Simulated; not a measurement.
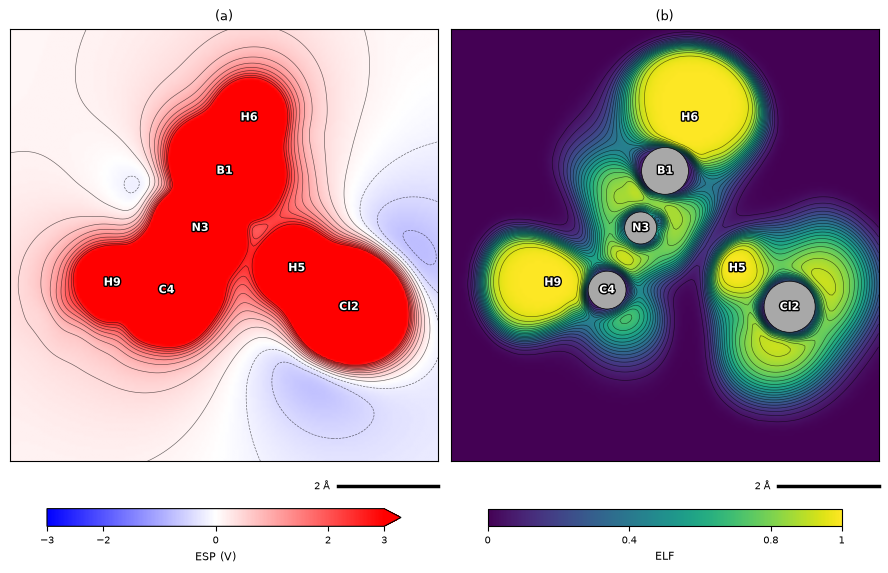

Figure. CH₄BN···HCl. (a) molecular electrostatic potential; (b) electron localisation function on the plane of atoms N3, C4 and H9. Grey discs cover the atomic cores in the ELF map.

The product side of a reaction path; geometry: PBE0-D4/def2-TZVP.

All numbers below come from RKS PBE0-D4/def2-TZVPP.

```xyz
9

B    -0.8532   -1.0701    1.0091
Cl   -1.9296    1.3982   -1.4905
N     0.0739   -0.4619    0.4605
C     1.2090    0.1609   -0.0907
H    -1.3179    0.6022   -0.6693
H    -1.7519   -1.6288    1.5104
H     1.1877    1.2401    0.0847
H     1.2593   -0.0017   -1.1709
H     2.1228   -0.2389    0.3567
```

Read the bonding off the picture.

Answer.
- Atoms in the plane: B, Cl, N, C and H.
- N3···H5 (2.08 Å): the ELF dips to about 0.15 between them.
- B–N (1.24 Å): the ELF peaks at about 0.80 between the atoms; a polar covalent bond.
- C–N (1.41 Å): the ELF peaks at about 0.90 between the atoms: localised, covalent bonding.
- C–H (1.09 Å): the ELF climbs to about 1 towards the hydrogen, as it does in any bond to H: an ordinary covalent bond to hydrogen.
- B–H (1.17 Å): the ELF climbs to about 1 towards the hydrogen: a covalent bond by its length.
- The ELF also peaks beside Cl2, away from the bonds: lone-pair regions.
- Outside the dense part of the complex the potential is most negative (−0.8 V) near Cl2.

The PBE0-D4/def2-TZVPP run behind this (9 atoms in its input) needed 6 s on 4 threads of Intel Xeon at 2.5 GHz. Command: `dft run in.yaml --threads 4 --pin off --events-out ev --progress --plain --max-ram 9574MiB`. The host was shared, and the program was a development build.
